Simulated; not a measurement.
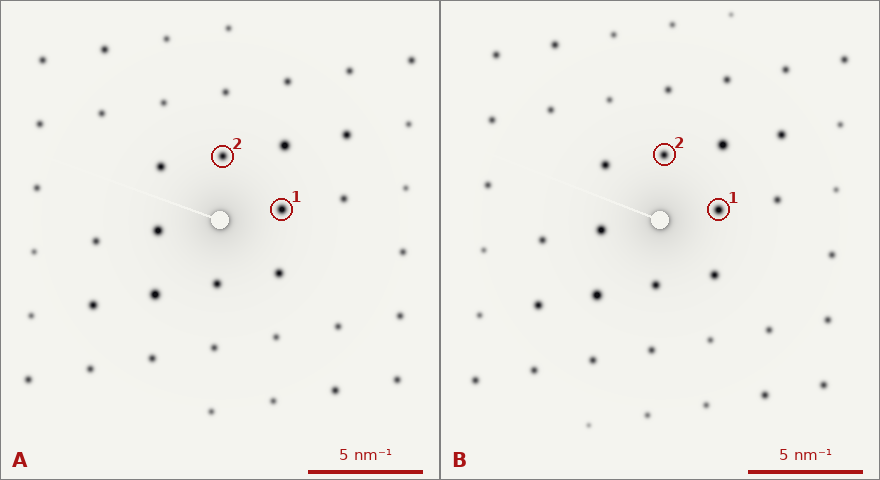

Kinematic electron diffraction patterns (200 kV, B = 0.5 Å², same scale) along [101] of the run's own cell, for the start and the end of one relaxation of NaAu with DFT PBE, scalar-relativistic, plane waves, PAW. k mesh 12×12×10. The start is a generated model structure, and the relaxation ends in the nearest stationary point of its symmetry, not necessarily the ground state. Spot 1 is 0 -1 0 and spot 2 is 1 -1 -1 in both.

Start structure:

```
Na Au
1.0
     2.03377   -5.34230    0.00000
     2.03377    5.34230    0.00000
     0.00000    0.00000    4.57103
Na Au
2 2
Direct
  0.85819 0.14181 0.75000
  0.14181 0.85819 0.25000
  0.57607 0.42393 0.75000
  0.42393 0.57607 0.25000
```

> Which pattern belongs to the start structure, and which to the relaxed one?

B is the start: its cell gives d(1) = 3.801 Å, d(2) = 3.473 Å and an angle of 76.6°. A is the relaxed structure, with d(1) = 3.604 Å (-5.2 %), d(2) = 3.542 Å (+2.0 %) and 77.7°.

> Summarise the relaxation behind the change.

The volume changed by -2.3 % to 24.26 Å³ an atom; with the mean shift removed, the atoms moved by up to 0.06 Å relative to the cell; the space group stayed Cmcm (No. 63); the free energy fell by 3 meV an atom. Relaxed cell: a = 5.799 Å, b = 5.799 Å, c = 4.644 Å, α = 90.00°, β = 90.00°, γ = 141.58°.

Timing: the PBE cell relaxation behind this (4 atoms in its input) needed 5 min of wall time on one thread of Arm Neoverse V2, with a peak memory of 0.82 GiB. Command: `dft run input.yaml --threads 1 --pin off --max-ram 2560MiB --backend cpu --events-out ev --progress --plain --runs-dir out`. The host was shared, and the program was a development build.
